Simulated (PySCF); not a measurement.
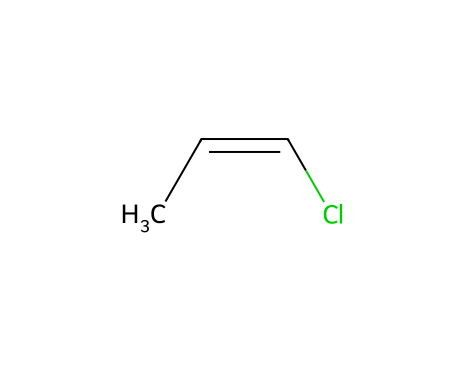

Simulated data, not a measurement (program: PySCF).

> Write the SMILES.

C/C=C\Cl

> What is the molecular formula?

C3H5Cl.

Time and hardware: the PBE0-D3(BJ)/def2-SVP geometry optimisation behind this (9 atoms in its input) needed 18 s of wall time on one thread of Arm Neoverse V1, with a peak memory of 0.34 GiB. The host was shared, so the time is rough.
